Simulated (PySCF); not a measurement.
# NMR shielding calculation of C$_{3}$H$_{8}$OSi

System: C$_{3}$H$_{8}$OSi.
Method: GIAO LC-wPBE/pcSseg-2 NMR shielding, non-relativistic, gas phase (PySCF 2.14.0).

The geometry comes from this level: PBE0-D3(BJ)/def2-SVP. Figures and captions count atoms from 1; the log counts them from 0 in places.

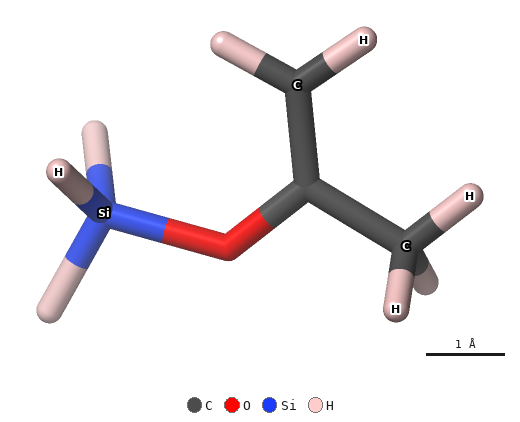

Figure 1. The structure (stick view, seen at a tilt).

### Key numbers

- outcome: converged
- total energy: −483.739669 hartree
- HOMO: −9.47 eV
- LUMO: 2.04 eV
- dipole moment: 0.13 D
- isotropic shielding, C: 10.2 to 163.6 ppm
- isotropic shielding, O: 229.0 ppm
- isotropic shielding, Si: 382.9 ppm
- isotropic shielding, H: 26.4 to 29.6 ppm
- hardware: 1 CPU thread, shared host
- wall time: 59 s
- peak memory: 1.2 GiB

### The input
```
{"job": {"kind": "nmr", "xc": "LC-wPBE", "basis": "pcSseg-2", "pop": false}, "charge": 0, "multiplicity": 1}
C     -0.501636     0.951460     0.997159
C     -0.574109    -0.011590     0.068452
C     -1.841710    -0.632039    -0.416585
O      0.507585    -0.545534    -0.554531
Si     2.115038    -0.104561    -0.343731
H     -1.409901     1.337640     1.459651
H      0.450217     1.378220     1.323936
H     -1.814234    -1.720449    -0.250206
H     -1.942616    -0.475621    -1.502601
H     -2.718948    -0.211848     0.090610
H      2.311943     1.340372    -0.665044
H      2.878714    -0.957009    -1.291640
H      2.551267    -0.360949     1.061071
```

The first line tells a small driver script what to run in PySCF; the rest is the geometry in Å.

Launch command:
```bash
OMP_NUM_THREADS=1 python <driver script> task.json out
```

### Log
```
coarse grid: 10928 points
cycle   1  E = -483.6534642133  dE =  5.014e-01  |g| = 6.567e-01  |ddm| = 2.376e+00
cycle   2  E = -483.6597743397  dE = -6.310e-03  |g| = 6.927e-01  |ddm| = 6.307e-01
cycle   3  E = -483.7351813812  dE = -7.541e-02  |g| = 7.372e-02  |ddm| = 3.415e-01
cycle   4  E = -483.7361832881  dE = -1.002e-03  |g| = 3.304e-02  |ddm| = 6.531e-02
cycle   5  E = -483.7364436676  dE = -2.604e-04  |g| = 9.168e-03  |ddm| = 3.027e-02
cycle   6  E = -483.7364629699  dE = -1.930e-05  |g| = 1.869e-03  |ddm| = 8.164e-03
cycle   7  E = -483.7364641805  dE = -1.211e-06  |g| = 5.854e-04  |ddm| = 2.513e-03
final grid: 99736 points
cycle   8  E = -483.7396642297  dE = -1.035e-04  |g| = 5.661e-03  |ddm| = 3.698e-02
cycle   9  E = -483.7396667532  dE = -2.524e-06  |g| = 3.634e-03  |ddm| = 4.610e-03
cycle  10  E = -483.7396688252  dE = -2.072e-06  |g| = 8.271e-04  |ddm| = 2.060e-03
cycle  11  E = -483.7396689278  dE = -1.026e-07  |g| = 2.872e-04  |ddm| = 4.767e-04
cycle  12  E = -483.7396689289  dE = -1.183e-09  |g| = 6.617e-05  |ddm| = 2.087e-04
cycle  13  E = -483.7396689300  dE = -1.014e-09  |g| = 1.757e-05  |ddm| = 6.308e-05
cycle  14  E = -483.7396689301  dE = -1.198e-10  |g| = 8.057e-06  |ddm| = 3.164e-05
```

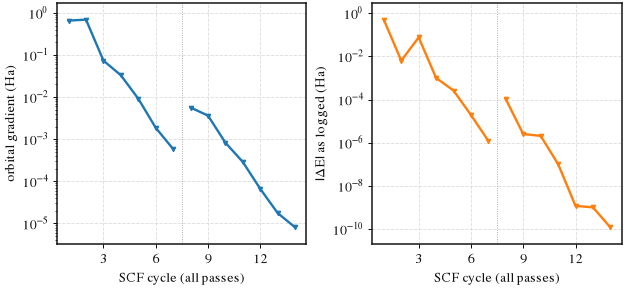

Figure 2. Convergence of the self-consistent field: orbital gradient and size of the energy change against the SCF cycle. The dotted line marks the change from a coarse to the final integration grid. The first 7 cycles use a coarse grid, the final grid takes over at cycle 8, and the field converges after 14 cycles in all.

```
converged SCF energy = -483.7396689301

GIAO shielding tensors (ppm)
atom      isotropic    diamagn.    paramagn.     s11        s22        s33       span
  0 C       91.064     257.792    -166.728     -4.955    122.072    156.076    161.030
  1 C       10.206     249.408    -239.201   -118.510     45.059    104.071    222.581
  2 C      163.564     236.893     -73.329    143.591    156.927    190.175     46.584
  3 O      229.042     392.983    -163.941    151.648    233.227    302.252    150.604
  4 Si     382.902     877.288    -494.386    341.267    349.126    458.312    117.045
  5 H       27.015      31.978      -4.963     24.861     26.094     30.088      5.227
  6 H       27.183      33.686      -6.503     24.988     25.059     31.502      6.514
  7 H       29.508      28.572       0.936     26.069     27.773     34.681      8.612
  8 H       29.496      28.586       0.910     26.077     27.746     34.666      8.589
  9 H       29.584      28.904       0.681     25.460     28.779     34.514      9.053
 10 H       26.431      29.373      -2.942     23.779     24.731     30.783      7.004
 11 H       26.534      28.736      -2.202     23.493     24.982     31.128      7.635
 12 H       26.427      29.332      -2.905     23.746     24.682     30.852      7.106
```

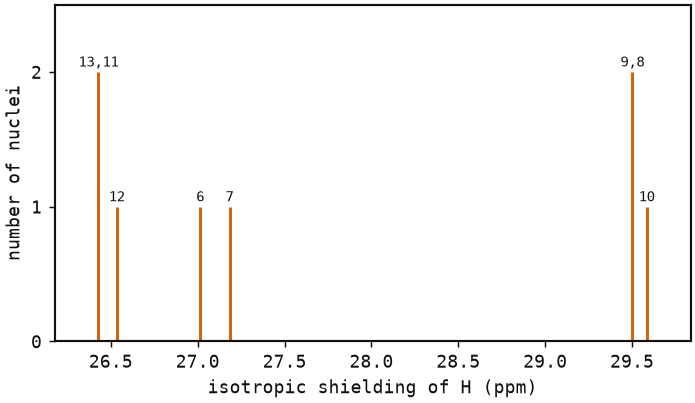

Figure 3. Isotropic shieldings of the hydrogen nuclei in this fixed geometry, labelled by atom number; shielding grows to the right, so chemical shift grows to the left. The least shielded is H13 (26.4 ppm), the most shielded H10 (29.6 ppm).

Hardware used: one thread of Arm Neoverse V2. The machine was shared with other jobs.
